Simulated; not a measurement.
**Simulated STM of CO2 on Ag(100), top site**

Wanted: filled- and empty-state images of CO2 on Ag(100), top site.

Calculated with an electronic-structure code; plane-wave DFT, PBE-D3(BJ), built-in PAW, in the first sound run; inputs show where later runs differ.

### 1. Starting point

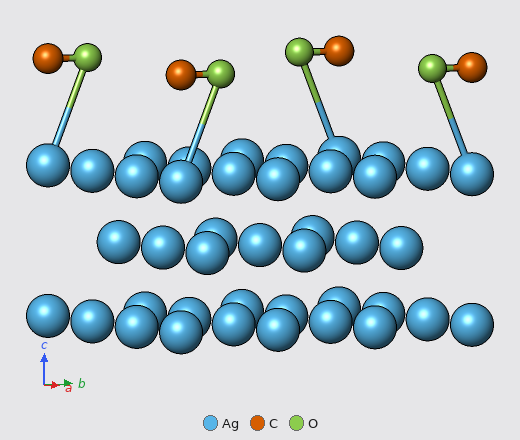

The cell as given, from the side, with the c axis up (silver blue, carbon orange, oxygen green). Some periodic images of atoms are drawn too.

The cell holds 30 atoms: 27 Ag, 1 C and 2 O. Its edges and angles: a = 8.676 Å, b = 8.676 Å, c = 23.990 Å, α = 90.0°, β = 90.0°, γ = 90.0°. Vacuum lies along c.

### 2. Relaxing the slab

The structure is relaxed first, because levels and dipoles at a surface follow the positions of the outer atoms.

Input file input.yaml:

```yaml
crystal:
  lattice:
    - [8.6762002052, 0.0, 0.0]
    - [0.0, 8.6762002052, 0.0]
    - [0.0, 0.0, 23.99]
  atoms:
    - { symbol: Ag, position: [0.0, 0.0, 0.3543142976] }
    - { symbol: Ag, position: [0.0, 0.33333333, 0.3543142976] }
    - { symbol: Ag, position: [0.0, 0.66666667, 0.3543142976] }
    - { symbol: Ag, position: [0.33333333, 0.0, 0.3543142976] }
    - { symbol: Ag, position: [0.33333333, 0.33333333, 0.3543142976] }
    - { symbol: Ag, position: [0.33333333, 0.66666667, 0.3543142976] }
    - { symbol: Ag, position: [0.66666667, 0.0, 0.3543142976] }
    - { symbol: Ag, position: [0.66666667, 0.33333333, 0.3543142976] }
    - { symbol: Ag, position: [0.66666667, 0.66666667, 0.3543142976] }
    - { symbol: Ag, position: [0.16666667, 0.16666667, 0.4395581492] }
    - { symbol: Ag, position: [0.16666667, 0.5, 0.4395581492] }
    - { symbol: Ag, position: [0.16666667, 0.83333333, 0.4395581492] }
    - { symbol: Ag, position: [0.5, 0.16666667, 0.4395581492] }
    - { symbol: Ag, position: [0.5, 0.5, 0.4395581492] }
    - { symbol: Ag, position: [0.5, 0.83333333, 0.4395581492] }
    - { symbol: Ag, position: [0.83333333, 0.16666667, 0.4395581492] }
    - { symbol: Ag, position: [0.83333333, 0.5, 0.4395581492] }
    - { symbol: Ag, position: [0.83333333, 0.83333333, 0.4395581492] }
    - { symbol: Ag, position: [0.0, 0.0, 0.5248020008] }
    - { symbol: Ag, position: [0.0, 0.33333333, 0.5248020008] }
    - { symbol: Ag, position: [0.0, 0.66666667, 0.5248020008] }
    - { symbol: Ag, position: [0.33333333, 0.0, 0.5248020008] }
    - { symbol: Ag, position: [0.33333333, 0.33333333, 0.5248020008] }
    - { symbol: Ag, position: [0.33333333, 0.66666667, 0.5248020008] }
    - { symbol: Ag, position: [0.66666667, 0.0, 0.5248020008] }
    - { symbol: Ag, position: [0.66666667, 0.33333333, 0.5248020008] }
    - { symbol: Ag, position: [0.66666667, 0.66666667, 0.5248020008] }
    - { symbol: C, position: [0.0, 0.0, 0.6456857024] }
    - { symbol: O, position: [0.0, 0.1358495623, 0.6456857024] }
    - { symbol: O, position: [1.0, 0.8641504377, 0.6456857024] }
kpoints:
  mp_grid: { grid: [4, 4, 1] }
hamiltonian:
  xc: pbe
  dispersion: d3bj
scf:
  occupations: { method: fermi_dirac, width: 0.1 }
  convergence: { dr2_threshold: 1.0e-08 }
efield:
  axis: 3
  dipole_correction: true
  ramp_position: 0.97
  ramp_width: 0.06
relax:
  f_tol: 0.015
  max_steps: 90
  constraints: [{ sites: [0, 1, 2, 3, 4, 5, 6, 7, 8] }]
output:
  write_potential: true
  write_density: true
  volumetric_format: npy
```

Started as:

```console
dft run input.yaml --threads 4 --pin off --max-ram 12288MiB --backend cpu --events-out ev --progress --plain --runs-dir out
```

Numbers of over 12 decimals in the logs are rounded to 6 here.

The program printed:

```text
Engine: dft, x86_64-unknown-linux-gnu
Pseudopotentials: kind: paw
Pseudopotential: Ag, paw, valence charge 19, recommended cutoff 420 eV (normal), Ag.paw
Pseudopotential: C, paw, valence charge 4, recommended cutoff 420 eV (normal), C.paw
Pseudopotential: O, paw, valence charge 6, recommended cutoff 420 eV (normal), O.paw
Functional definition: PBE
  parameter kappa = 0.804
  parameter beta = 0.066725
  exchange = pbe_x(kappa = kappa, mu = beta*pi^2/3)
  correlation = pbe_c(beta = beta)
Crystal: 30 atoms, lattice volume = 1805.882 Å³
Basis set: ecut = 420 eV, 35321 PW (Γ), exchange–correlation on 120×120×324 points (8 copies of the dense FFT grid, shifted against one another)
Bands: 318, of which v1, the nominal top of the filled ones, is band 265 counted from 1 (264 counted from 0)
Symmetry: 4 space group operations
Space group: Pmm2 (ITA 25), of the structure as read, at distance tolerance 1.2e-4 Å
k-points: 9 of 16
Non-local potential: Ag, projectors of the file, l = 0: 3, l = 1: 2, l = 2: 2, l = 3: 1
Non-local potential: C, projectors of the file, l = 0: 2, l = 1: 2, l = 2: 1
Non-local potential: O, projectors of the file, l = 0: 2, l = 1: 2, l = 2: 1
PAW form: soft (Blöchl's): semilocal exchange-correlation on the pseudo side does not see the compensation charge
PAW one-centre angular grid: Ag, 590 points (default); XC on 64 Gauss nodes
PAW one-centre angular grid: C, 110 points (default); XC on 64 Gauss nodes
PAW one-centre angular grid: O, 110 points (default); XC on 64 Gauss nodes
Initial density: superposition of atomic densities (neutral atoms: chi_scale 0, normalization atom), corrected by the library's trained network
Initial wavefunctions: pseudopotential atomic-orbital guess
Functional: x = pbe(κ = 0.804, μ = 0.219515), c = pbe(β = 0.066725)
SCF iter   1: F=—  HF=-206332.120378 eV  |F-HF|=—  |Δ(HF+E_count)|=         —  Δρ=1.85e-3  dr2=1.70e-1  ethr=1.77e-3  p=-0.066 e·Å  D=-6.66e-3 V/Å  ΔV_dip=0.16 eV  dr2_dipole=7.99e-3  V_vac-E_F(+/−)=4.40/4.24 eV  ⟨swp⟩=7.6  Hψ=12928  notcnv=0  defer=192
efield: sawtooth ramp at fractional position 0.9700 (set: `efield.ramp_position`, or a place that a band, a saddle search or an elastic batch's reference lends), width 0.0600; the density the first Hamiltonian is built on has a dipole p = -0.066 e·Å; the dipole correction subtracts the counter field D = -6.66e-3 V/Å, which shifts the + side's vacuum level by +0.16 eV against the − side's; the planar-averaged density in the ramp window peaks in size at 3.6e-6 e/Å³
preconditioner: auto → LDOS  [metal: Δε(μ)=0.045 eV  Ē_g=8.779 eV  σ=0.100 eV  W_gap=0.11  n_scr=324 (ndim 8)  ℏωp=15.5 eV  f_vac=0.665  D(μ)=11.43/eV (n_scr^D=48)  β→1.0]
SCF iter   2: F=—  HF=-206332.124603 eV  |F-HF|=—  |Δ(HF+E_count)|=   4.23e-3  Δρ=2.10e-3  dr2=9.77e-2  ethr=3.21e-5  p=0.030 e·Å  D=3.04e-3 V/Å  ΔV_dip=-0.07 eV  dr2_dipole=2.99e-6  V_vac-E_F(+/−)=4.24/4.31 eV  ⟨swp⟩=3.0  Hψ=5478  notcnv=0  defer=283
SCF iter   3: F=—  HF=-206332.103323 eV  |F-HF|=—  |Δ(HF+E_count)|=   2.13e-2  Δρ=9.28e-4  dr2=1.46e-2  ethr=1.85e-5  p=0.033 e·Å  D=3.26e-3 V/Å  ΔV_dip=-0.08 eV  dr2_dipole=2.47e-5  V_vac-E_F(+/−)=4.23/4.31 eV  ⟨swp⟩=3.7  Hψ=4749  notcnv=0  defer=283
SCF iter   4: F=—  HF=-206332.100439 eV  |F-HF|=—  |Δ(HF+E_count)|=   2.88e-3  Δρ=1.39e-4  dr2=1.06e-3  ethr=2.76e-6  p=0.044 e·Å  D=4.45e-3 V/Å  ΔV_dip=-0.11 eV  dr2_dipole=7.83e-7  V_vac-E_F(+/−)=4.21/4.31 eV  ⟨swp⟩=3.1  Hψ=4002  notcnv=0  defer=283
SCF iter   5: F=—  HF=-206332.100422 eV  |F-HF|=—  |Δ(HF+E_count)|=   1.67e-5  Δρ=5.09e-5  dr2=1.15e-4  ethr=2.00e-7  p=0.050 e·Å  D=5.00e-3 V/Å  ΔV_dip=-0.12 eV  dr2_dipole=7.41e-6  V_vac-E_F(+/−)=4.20/4.32 eV  ⟨swp⟩=2.2  Hψ=4159  notcnv=0  defer=281
SCF iter   6: F=—  HF=-206332.100426 eV  |F-HF|=—  |Δ(HF+E_count)|=   4.34e-6  Δρ=3.02e-5  dr2=3.18e-5  ethr=2.17e-8  p=0.051 e·Å  D=5.07e-3 V/Å  ΔV_dip=-0.12 eV  dr2_dipole=3.32e-6  V_vac-E_F(+/−)=4.20/4.32 eV  ⟨swp⟩=2.2  Hψ=4119  notcnv=0  defer=280
SCF iter   7: F=—  HF=-206332.100541 eV  |F-HF|=—  |Δ(HF+E_count)|=   1.15e-4  Δρ=8.82e-6  dr2=2.19e-6  ethr=6.00e-9  p=0.050 e·Å  D=5.04e-3 V/Å  ΔV_dip=-0.12 eV  dr2_dipole=2.88e-7  V_vac-E_F(+/−)=4.20/4.32 eV  ⟨swp⟩=2.0  Hψ=4595  notcnv=0  defer=279
SCF iter   8: F=—  HF=-206332.100542 eV  |F-HF|=—  |Δ(HF+E_count)|=   5.86e-7  Δρ=2.85e-6  dr2=1.43e-7  ethr=4.14e-10  p=0.050 e·Å  D=5.03e-3 V/Å  ΔV_dip=-0.12 eV  dr2_dipole=1.59e-8  V_vac-E_F(+/−)=4.20/4.32 eV  ⟨swp⟩=2.0  Hψ=4207  notcnv=0  defer=279
SCF iter   9: F=—  HF=-206332.100542 eV  |F-HF|=—  |Δ(HF+E_count)|=   5.18e-7  Δρ=1.07e-6  dr2=2.34e-8  ethr=2.71e-11  p=0.050 e·Å  D=5.02e-3 V/Å  ΔV_dip=-0.12 eV  dr2_dipole=5.88e-10  V_vac-E_F(+/−)=4.20/4.32 eV  ⟨swp⟩=2.0  Hψ=4233  notcnv=0  defer=279
SCF iter  10: F=-206332.100542 eV  HF=-206332.100542 eV  |F-HF|=8.15e-9  |Δ(HF+E_count)|=   3.47e-8  Δρ=3.33e-7  dr2=2.10e-9  ethr=1.89e-12  p=0.050 e·Å  D=5.02e-3 V/Å  ΔV_dip=-0.12 eV  dr2_dipole=2.15e-11  V_vac-E_F(+/−)=4.20/4.32 eV  ⟨swp⟩=8.3  Hψ=16807  notcnv=0
SCF 1 converged in 10 iterations: F = -206332.100542 eV  dr2 = 2.10e-9
  greatest PAW one-centre occupation: 1.000 electrons in one spin orbital (limit 2), on the Ag atom at site 17 (counted from 0), in its partial waves of l = 0
relax step   1: F+E_penalty+E_count = -206332.10054221 eV  Δ(F+E_penalty+E_count) = +0.000e0 eV  max|allowed force component| = 6.034e-1 eV/Å  Δτ_max = 0.0000 Å  (10 SCF iters, accepted)
Initial density: handed on by an earlier stage of this run
Initial wavefunctions: those handed on with the density
iter 1 solved again at ethr=6.72e-5 eV; its pass at ethr=3.10e-3 eV (dr2=3.55e-1 eV) is discarded
SCF iter   1: F=—  HF=-206332.261777 eV  |F-HF|=—  |Δ(HF+E_count)|=         —  Δρ=6.32e-3  dr2=3.60e-1  ethr=6.72e-5  p=0.050 e·Å  D=5.02e-3 V/Å  ΔV_dip=-0.12 eV  dr2_dipole=1.86e-3  V_vac-E_F(+/−)=4.20/4.32 eV  ⟨swp⟩=2.0  Hψ=10751  notcnv=0  defer=252
efield: sawtooth ramp at fractional position 0.9700 (set: `efield.ramp_position`, or a place that a band, a saddle search or an elastic batch's reference lends), width 0.0600; the density the first Hamiltonian is built on has a dipole p = 0.050 e·Å; the dipole correction subtracts the counter field D = 5.02e-3 V/Å, which shifts the + side's vacuum level by -0.12 eV against the − side's; the planar-averaged density in the ramp window peaks in size at 4.0e-7 e/Å³
preconditioner: auto → LDOS  [metal: Δε(μ)=0.066 eV  Ē_g=8.794 eV  σ=0.100 eV  W_gap=0.16  n_scr=324 (ndim 8)  ℏωp=15.5 eV  f_vac=0.665  D(μ)=11.59/eV (n_scr^D=48)  β→1.0]
[...]
SCF iter   2: F=—  HF=-206332.173469 eV  |F-HF|=—  |Δ(HF+E_count)|=   1.82e-5  Δρ=2.46e-5  dr2=1.02e-5  ethr=1.30e-8  p=0.015 e·Å  D=1.47e-3 V/Å  ΔV_dip=-0.04 eV  dr2_dipole=2.47e-8  V_vac-E_F(+/−)=4.28/4.32 eV  ⟨swp⟩=3.0  Hψ=4861  notcnv=0  defer=299
SCF iter   3: F=—  HF=-206332.173529 eV  |F-HF|=—  |Δ(HF+E_count)|=   6.01e-5  Δρ=8.56e-6  dr2=1.39e-6  ethr=1.92e-9  p=0.014 e·Å  D=1.42e-3 V/Å  ΔV_dip=-0.03 eV  dr2_dipole=3.54e-9  V_vac-E_F(+/−)=4.28/4.32 eV  ⟨swp⟩=3.0  Hψ=4906  notcnv=0  defer=299
SCF iter   4: F=—  HF=-206332.173529 eV  |F-HF|=—  |Δ(HF+E_count)|=   3.08e-7  Δρ=3.49e-6  dr2=1.75e-7  ethr=2.62e-10  p=0.014 e·Å  D=1.43e-3 V/Å  ΔV_dip=-0.03 eV  dr2_dipole=1.25e-9  V_vac-E_F(+/−)=4.28/4.32 eV  ⟨swp⟩=3.0  Hψ=5306  notcnv=0  defer=299
SCF iter   5: F=-206332.173529 eV  HF=-206332.173529 eV  |F-HF|=5.03e-9  |Δ(HF+E_count)|=   7.65e-9  Δρ=5.06e-7  dr2=5.23e-9  ethr=1.89e-12  p=0.014 e·Å  D=1.43e-3 V/Å  ΔV_dip=-0.03 eV  dr2_dipole=3.17e-10  V_vac-E_F(+/−)=4.28/4.32 eV  ⟨swp⟩=7.1  Hψ=19147  notcnv=0
SCF 8 converged in 5 iterations: F = -206332.173529 eV  dr2 = 5.23e-9
relax step   8: F+E_penalty+E_count = -206332.17352851 eV  Δ(F+E_penalty+E_count) = -2.905e-5 eV  max|allowed force component| = 9.683e-4 eV/Å  Δτ_max = 0.0049 Å  (5 SCF iters, accepted)
NSCF: frozen V_eff on 9 k-points
the search or the solves at the SCF's close seem to have found levels that the self-consistency loop had missed (the run counts 2). By its estimate they hold under 1e-12 electrons; where the run keeps them, the occupations were computed again with them
WARN: The output density's exchange-correlation potential varies sharply where the density is thin. Do not read a vacuum level from v_tot or v_xc, or from such a field of the output density. On a cell that repeats whose density bears no net charge and no dipole along the vacuum's axis use v_es (v_loc + v_h of the components); under efield.dipole_correction with no amplitude use v_es + v_field, which holds any externa [...]
SCF converged after 5 iterations
Free energy (F): -206332.173529 eV
Harris-Foulkes:  -206332.173529 eV  (|F-HF|=5.03e-9)
Internal energy: -206331.812628 eV  (E = F + TS)
E sigma→0 (E₀):  -206331.993078 eV
Entropy (-TS):   -0.360901 eV (-12.030 meV/atom)
Fermi energy:    1.412338 eV
Dipole field:    D = 0.001437 V/Å  (p = 0.014340 e·Å, saw-weighted, corrected)
Work function:   Φ+ = 4.2834 eV   Φ− = 4.3179 eV
Levels:          The Fermi level and band energies are counted from a zero that moves with the ramp; work functions are not
--- Per-component energies (eV) ---
  E_band       = -14570.615078
  E_kinetic    = 14669.676108
  E_local      = -784218.890006  (includes V_loc(G=0)·N_el)
  E_nonlocal   = 2295.349981
  E_hartree    = 385228.338103
  E_xc         = -5167.525598
  E_vxc        = -6562.032828  (∫ρ·V_xc dr)
  E_paw        = -105782.953366  (= ΣΔE_a)
  E_vpaw       = -11212.377575  (= ΣTr[D̂ρ^β])
  E_aug_tail   = 0.013619  (compensation charges beyond the density's cutoff)
  E_efield     = 0.000010  (sawtooth field / dipole correction)
  E_vefield    = 0.985422  (∫n·V_field dr)
  E_ewald      = 286654.554340
  E_disp       = -10.375819  (pairwise vdW)
  E_smearing   = -0.360901  (= −TS)
  E_closure    = -0.000000  (closes the sum)
  Σ components = -206332.173529   (vs F -206332.173529, Δ=0.00e0)
--- Forces (eV/Å), atoms counted from 1 ---
  atom   1  Ag     0.00000000     0.00000000     0.00352198
  atom   2  Ag     0.00000000     0.00627149     0.00076582
  atom   3  Ag     0.00000000    -0.00627149     0.00076582
  atom   4  Ag     0.00550972     0.00000000    -0.00407237
  atom   5  Ag     0.00508386     0.00528396     0.00010561
  atom   6  Ag     0.00508386    -0.00528396     0.00010561
  atom   7  Ag    -0.00550972     0.00000000    -0.00407237
  atom   8  Ag    -0.00508386     0.00528396     0.00010561
  atom   9  Ag    -0.00508386    -0.00528396     0.00010561
  atom  10  Ag    -0.00031593    -0.00028204     0.00011967
  atom  11  Ag    -0.00003792     0.00000000    -0.00003936
  atom  12  Ag    -0.00031593     0.00028204     0.00011967
  atom  13  Ag     0.00000000    -0.00002608    -0.00002278
  atom  14  Ag     0.00000000     0.00000000     0.00001219
  atom  15  Ag     0.00000000     0.00002608    -0.00002278
  atom  16  Ag     0.00031593    -0.00028204     0.00011967
  atom  17  Ag     0.00003792     0.00000000    -0.00003936
  atom  18  Ag     0.00031593     0.00028204     0.00011967
  atom  19  Ag     0.00000000     0.00000000    -0.00030183
  atom  20  Ag     0.00000000    -0.00012758     0.00005408
  atom  21  Ag     0.00000000     0.00012758     0.00005408
  atom  22  Ag    -0.00010963     0.00000000     0.00004776
  atom  23  Ag     0.00000316     0.00000175     0.00010352
  atom  24  Ag     0.00000316    -0.00000175     0.00010352
  atom  25  Ag     0.00010963     0.00000000     0.00004776
  atom  26  Ag    -0.00000316     0.00000175     0.00010352
  atom  27  Ag    -0.00000316    -0.00000175     0.00010352
  atom  28  C      0.00000000     0.00000000     0.00096829
  atom  29  O      0.00000000     0.00036872     0.00050055
  atom  30  O      0.00000000    -0.00036872     0.00050055
  max |Σ_I F_I| component: 1.68e-5 eV/Å
--- Band table (eV; the first three rows and the last of 9) ---
  k-point 0: bands = [... 261 lower, 0.2536, 0.2559, 0.2588, 0.2604, 0.7029, 2.4124, 2.4171, 2.4195, ... 49 higher]
  k-point 1: bands = [... 261 lower, 0.1358, 0.8825, 0.9670, 1.4551, 1.4622, 1.4940, 1.4976, 2.0558, ... 49 higher]
  k-point 2: bands = [... 261 lower, 0.7037, 0.7094, 1.0172, 1.3492, 1.3527, 1.3795, 1.7781, 3.0261, ... 49 higher]
  k-point 8: bands = [... 261 lower, 1.6808, 1.6838, 1.8783, 1.8856, 1.8866, 1.8886, 1.9826, 1.9833, ... 49 higher]
--- Relaxed structure (8 steps of the walk, 6 accepted, 0 SCFs on fresh bases) ---
  F+E_penalty+E_count = -206332.17352851 eV   max|allowed force component| = 9.683e-4 eV/Å
  atoms:
    - { symbol: Ag, position: [0.0, 0.0, 0.354314] }
    - { symbol: Ag, position: [0.0, 0.33333333, 0.354314] }
    - { symbol: Ag, position: [0.0, 0.66666667, 0.354314] }
    - { symbol: Ag, position: [0.33333333, 0.0, 0.354314] }
    - { symbol: Ag, position: [0.33333333, 0.33333333, 0.354314] }
    - { symbol: Ag, position: [0.33333333, 0.66666667, 0.354314] }
    - { symbol: Ag, position: [0.66666667, 0.0, 0.354314] }
    - { symbol: Ag, position: [0.66666667, 0.33333333, 0.354314] }
    - { symbol: Ag, position: [0.66666667, 0.66666667, 0.354314] }
    - { symbol: Ag, position: [0.167041, 0.167091, 0.439072] }
    - { symbol: Ag, position: [0.166602, 0.5, 0.439407] }
    - { symbol: Ag, position: [0.167041, 0.832909, 0.439072] }
    - { symbol: Ag, position: [0.5, 0.166653, 0.439292] }
    - { symbol: Ag, position: [0.5, 0.5, 0.439316] }
    - { symbol: Ag, position: [0.5, 0.833347, 0.439292] }
    - { symbol: Ag, position: [0.832959, 0.167091, 0.439072] }
    - { symbol: Ag, position: [0.833398, 0.5, 0.439407] }
    - { symbol: Ag, position: [0.832959, 0.832909, 0.439072] }
    - { symbol: Ag, position: [0.0, 0.0, 0.522683] }
    - { symbol: Ag, position: [0, 0.333104, 0.524333] }
    - { symbol: Ag, position: [0, 0.666896, 0.524333] }
    - { symbol: Ag, position: [0.333118, 0.0, 0.524213] }
    - { symbol: Ag, position: [0.333366, 0.333227, 0.524280] }
    - { symbol: Ag, position: [0.333366, 0.666773, 0.524280] }
    - { symbol: Ag, position: [0.666882, 0.0, 0.524213] }
    - { symbol: Ag, position: [0.666634, 0.333227, 0.524280] }
    - { symbol: Ag, position: [0.666634, 0.666773, 0.524280] }
    - { symbol: C, position: [0.0, 0.0, 0.662296] }
    - { symbol: O, position: [0, 0.134995, 0.662448] }
    - { symbol: O, position: [1.0, 0.865005, 0.662448] }
```

The job ended after 13 min (4 threads of Intel Xeon Platinum 8488C (Sapphire Rapids), shared host; peak memory 11 GiB; 48 min of CPU time).

This run has no spin polarisation although its electron count is odd.

The steps of the relaxation:

```csv
step,energy less that of the first step (eV),largest force component (eV/Å)
1,0.0000,0.6034
2,-0.0574,0.2015
3,-0.0716,0.0908
4,-0.0695,0.4684
5,-0.0724,0.0260
6,-0.0730,0.0200
7,-0.0729,0.0468
8,-0.0730,0.0010
```

Relaxation steps 4, 7 were tried and not accepted.

The run keeps the 4 symmetry operations that it works with, so distortions that break them were not tested.

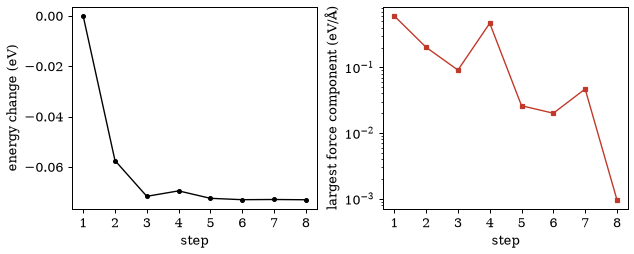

Energy and largest force along the relaxation.

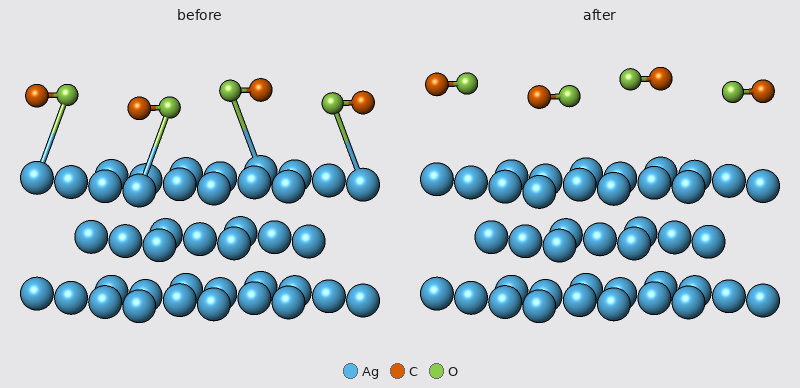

The structure before and after the relaxation, drawn at the same scale.

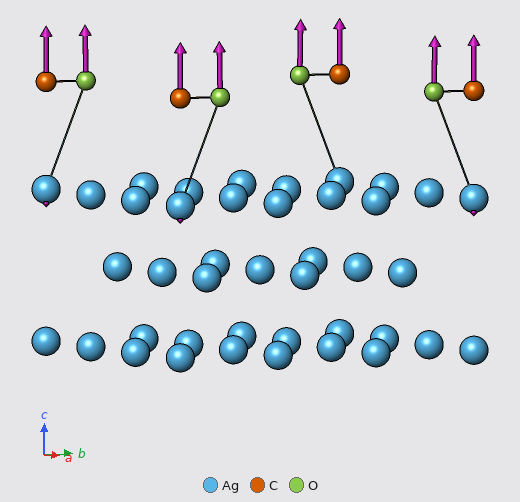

Displacements in the relaxation, exaggerated; the longest in the cell stands for 0.40 Å. Some periodic images of atoms are drawn too.

The atoms that moved most (Å):

| atom | dx | dy | dz | length |
| --- | --- | --- | --- | --- |
| O30 | 0.000 | 0.007 | 0.402 | 0.402 |
| O29 | 0.000 | -0.007 | 0.402 | 0.402 |
| C28 | 0.000 | 0.000 | 0.398 | 0.398 |
| Ag19 | 0.000 | 0.000 | -0.051 | 0.051 |
| Ag25 | 0.002 | 0.000 | -0.014 | 0.014 |
| Ag22 | -0.002 | 0.000 | -0.014 | 0.014 |
| Ag18 | -0.003 | -0.004 | -0.012 | 0.013 |
| Ag16 | -0.003 | 0.004 | -0.012 | 0.013 |

Numbers from this step:

| Property | Result |
| --- | --- |
| energy at zero smearing | -206331.9931 eV |
| work function, upper face | 4.283 eV |
| work function, lower face | 4.318 eV |
| dipole along the normal | 0.01434 e·Å |
| step between the vacuum levels | -0.03446 eV |

The relaxation took 8 steps and lowered the energy by 0.073 eV; the largest force on the free atoms ends at 9.7e-4 eV/Å.

The work function of the upper face is 4.28 eV.

(Part 1 of 3 ends here.)

[Logs are printed without paths, hosts, clocks, repeated set-up lines and the standing remarks that a program may print on its own settings, such as how far it seeks lower states.]

[Hosts, paths, dates, database ids (printed as entryN), source tags and the programs' standing remarks are cut or masked in the printed files.]
